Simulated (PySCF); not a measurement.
**Excited-state calculation, with input and output: C$_{3}$H$_{10}$OSi$_{2}$**

System: C$_{3}$H$_{10}$OSi$_{2}$.
Method: TDDFT PBE0/def2-SVPD, vertical, gas phase, core orbitals frozen in the response (PySCF 2.14.0).

The geometry comes from this level: GFN2-xTB.

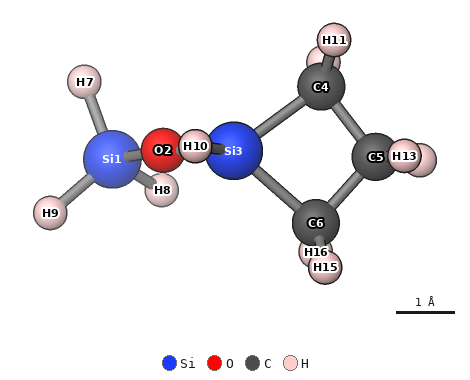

The input geometry (ball-and-stick view, seen at a tilt; atoms are numbered from 1 in the order of the input).

### Input file
```
{"job": {"kind": "uv", "xc": "PBE0", "basis": "def2-SVPD", "nstates": 6, "ntriplets": 2}, "charge": 0, "multiplicity": 1}
Si     2.964824    -0.130735     0.575067
O      1.598659     0.200486    -0.233060
Si     0.044666     0.284842    -0.678966
C     -1.193665     1.166237     0.474479
C     -2.103492    -0.079918     0.469155
C     -1.139128    -1.114330    -0.148300
H      3.533607     1.164327     0.941834
H      2.637815    -0.932974     1.753572
H      3.798578    -0.871607    -0.368230
H      0.103982     0.673237    -2.084243
H     -1.687565     2.066821     0.118514
H     -0.807301     1.380293     1.469673
H     -2.962645     0.076586    -0.181373
H     -2.471746    -0.356857     1.456032
H     -1.597816    -1.734851    -0.914141
H     -0.726369    -1.782612     0.606058
```

The first line tells a small driver script what to run in PySCF; the rest is the geometry in Å.

Launched with:
```bash
OMP_NUM_THREADS=1 python <driver script> task.json out
```

### The program's output
```
coarse grid: 13792 points
cycle   1  E = -773.5863343640  dE =  5.485e-01  |g| = 7.714e-01  |ddm| = 6.175e+00
cycle   2  E = -773.4076142660  dE =  1.787e-01  |g| = 1.216e+00  |ddm| = 2.294e+00
cycle   3  E = -773.7052672532  dE = -2.977e-01  |g| = 1.193e-01  |ddm| = 1.399e+00
cycle   4  E = -773.7080153085  dE = -2.748e-03  |g| = 5.118e-02  |ddm| = 2.523e-01
cycle   5  E = -773.7086897262  dE = -6.744e-04  |g| = 8.060e-03  |ddm| = 7.656e-02
cycle   6  E = -773.7087071393  dE = -1.741e-05  |g| = 1.366e-03  |ddm| = 2.776e-02
cycle   7  E = -773.7087076454  dE = -5.061e-07  |g| = 3.249e-04  |ddm| = 3.750e-03
final grid: 122408 points
cycle   8  E = -773.8141595641  dE = -1.879e-05  |g| = 8.925e-03  |ddm| = 1.059e-01
cycle   9  E = -773.8141354737  dE =  2.409e-05  |g| = 1.376e-02  |ddm| = 2.586e-02
cycle  10  E = -773.8141776948  dE = -4.222e-05  |g| = 9.816e-04  |ddm| = 1.515e-02
cycle  11  E = -773.8141778991  dE = -2.044e-07  |g| = 1.927e-04  |ddm| = 1.400e-03
cycle  12  E = -773.8141779084  dE = -9.262e-09  |g| = 2.529e-05  |ddm| = 4.559e-04
cycle  13  E = -773.8141779086  dE = -1.905e-10  |g| = 4.150e-06  |ddm| = 1.044e-04
```

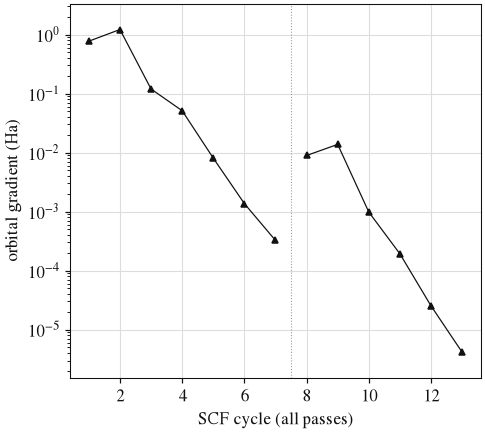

Convergence of the self-consistent field: orbital gradient against the SCF cycle. The dotted line marks the change from a coarse to the final integration grid. The first 7 cycles use a coarse grid, the final grid takes over at cycle 8, and the field converges after 13 cycles in all.

```
converged SCF energy = -773.8141779086

Static polarisability (au): isotropic 86.951, principal 79.849 81.569 99.436

Singlet excitations
state   eV       nm        f      main configurations
  1   6.5561    189.1   0.00011   H->L 0.94
  2   6.7465    183.8   0.00183   H-1->L 0.94
  3   7.0772    175.2   0.01622   H->L+1 0.82, H->L+3 0.13
  4   7.3220    169.3   0.00524   H-1->L+1 0.77, H-1->L+3 0.12
  5   7.3638    168.4   0.06891   H->L+2 0.57, H-1->L+2 0.35
  6   7.3834    167.9   0.05709   H-1->L+2 0.53, H->L+2 0.37

Triplet excitations (Tamm-Dancoff, eV): 6.3530 6.5256
```

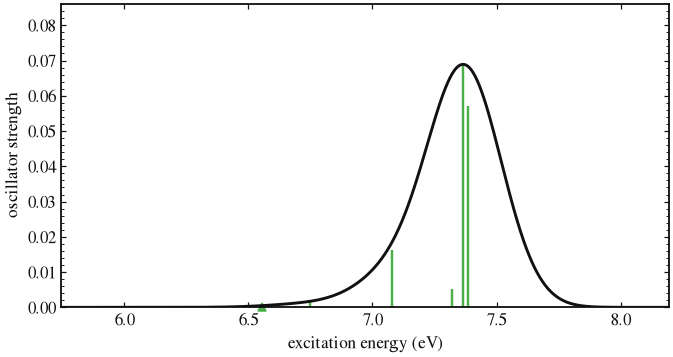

Computed excitations as sticks (degenerate states added up, dark ones marked on the axis), with a Gaussian envelope of 0.35 eV full width at half maximum, scaled to the tallest. Of the 6 states the lowest lies at 6.56 eV (f = 0.000); the strongest line is at 7.36 eV, or 168 nm (f = 0.069).

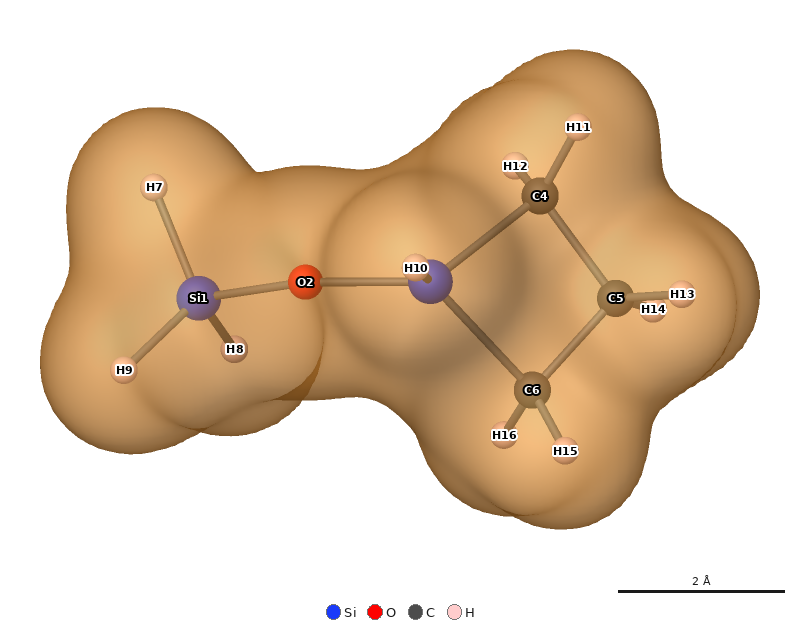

Isosurface of the electron density at 0.05 e/Å³ (orange), seen face on. At this value the surface is in one piece. On the grid the lowest density along these lines, outside the cores, is 1.6 e/Å³ (C–C, 1.54 Å), 0.94 e/Å³ (Si–O, 1.62 Å), 0.75 e/Å³ (C–Si, 1.91 Å) and 1.8 e/Å³ (C–H, 1.09 Å).

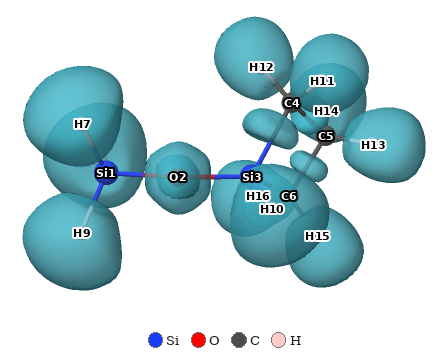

Isosurface of the ELF at 0.8 (cyan), seen at a tilt. Only the valence region is drawn (cores and ρ < 0.01 e/Å³ removed). Values along the shortest contacts: C–C (1.54 Å): the ELF peaks at about 0.95 between the atoms (a shared electron pair).

### Summary

- outcome: converged
- total energy: −773.814178 hartree
- HOMO: −7.58 eV
- LUMO: 0.08 eV
- dipole moment: 0.48 D
- mean polarisability: 86.95 a.u.
- lowest singlet excitation: 6.56 eV
- hardware: 1 CPU thread, shared host
- wall time: 34 s
- peak memory: 0.86 GiB

Hardware: one thread of Arm Neoverse V1. The machine was shared with other jobs.
